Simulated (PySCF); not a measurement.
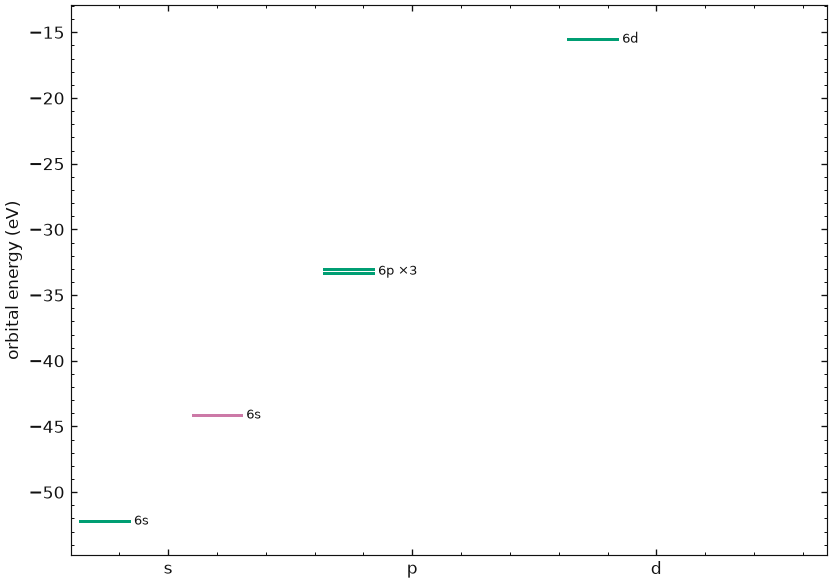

Fig. 1: Orbital energies of the mean field, from the top down to −52.2 eV, by angular momentum, α spin at the left of each column and β at the right; ×n counts the orbitals under one label. Empty levels that the record names by l alone aren't drawn. The highest filled orbital is 6d α at −15.5 eV, the lowest empty one p β at −19.4 eV.

## Atomic calculation for Rn²⁺

- system: Rn²⁺, configuration 1s2 2s2 2p6 3s2 3p6 3d10 4s2 4p6 4d10 4f14 5s2 5p6 5d10 6s2 6p3 6d1, multiplicity 5.
- method: unrestricted HF, def2-QZVPPD with ECP60, scalar-relativistic core potential (PySCF)

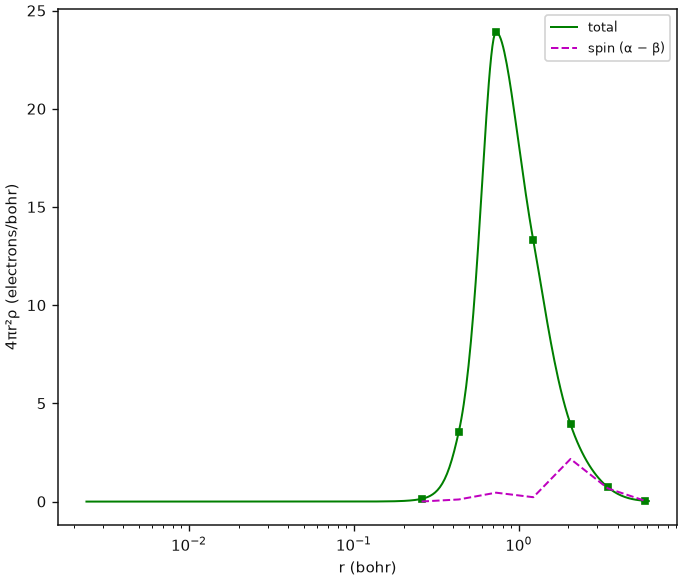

Fig. 2: Spherically averaged radial density 4πr²ρ of the mean field (valence electrons alone, under a core potential) and its spin part; markers are the stored points, which are sparse, and the line is a monotone interpolation between them. The largest stored value is 23.9 electrons/bohr at r = 0.73 bohr. Root-mean-square radii of the shells: 5s 0.829, 5p 0.932, 5d 1.14, 6s 1.93, 6p 2.34, 6d 3.51 bohr.

These pictures come from the run below.

## Input file
```python
from pyscf import gto, scf, dft, mp, cc
mol = gto.M(atom="Rn 0 0 0", charge=2, spin=4, symmetry="D2h",
            basis="def2-QZVPPD",
            ecp="def2-QZVPPD")
mf = scf.UHF(mol)
mf.irrep_nelec = {'Ag': (4, 4), 'B1g': (2, 1), 'B2g': (1, 1), 'B3g': (1, 1), 'B1u': (2, 1), 'B2u': (2, 1), 'B3u': (2, 1)}
mf.kernel()
```

The script is an equivalent of what the driver set up; the driver started from orbitals of its own, so the log can be shorter than this script's would be, and it computed the properties (radii, ⟨L²⟩, response) afterwards. It held the occupations shell by shell, which the script's counts by irreducible representation don't always enforce.

## Output (extracts)
```
damping factor = 0
level_shift factor = 0
DIIS = <class 'pyscf.scf.diis.CDIIS'>
diis_start_cycle = 1
diis_space = 10
diis_damp = 0
SCF conv_tol = 1e-09
SCF conv_tol_grad = None
number electrons alpha = 14  beta = 10
cycle= 1 E= -286.005708144382  delta_E= -0.002  |g|= 0.0136  |ddm|= 0.0569
cycle= 2 E= -286.005885557504  delta_E= -0.000177  |g|= 0.00486  |ddm|= 0.015
cycle= 3 E= -286.005915069374  delta_E= -2.95e-05  |g|= 0.000739  |ddm|= 0.00833
cycle= 4 E= -286.00591577511  delta_E= -7.06e-07  |g|= 0.000131  |ddm|= 0.00192
cycle= 5 E= -286.005915788789  delta_E= -1.37e-08  |g|= 3.15e-05  |ddm|= 0.000346
cycle= 6 E= -286.005915790299  delta_E= -1.51e-09  |g|= 5.26e-06  |ddm|= 0.000134
cycle= 7 E= -286.00591579034  delta_E= -4.18e-11  |g|= 3.18e-07  |ddm|= 2.42e-05
converged SCF energy = -286.00591579034  <S^2> = 6.0035371  2S+1 = 5.0014146
```

## Results in brief

- outcome: converged
- total energy (valence electrons, under a core potential): −286.005916 hartree
- ⟨S²⟩: 6.004
- ⟨L²⟩: 6.04
- SCF iterations: 7
- hardware: 1 CPU thread, shared host
- CPU time: 1.6 s (integrals apart)

## Notes

This is not the ground configuration of the species.
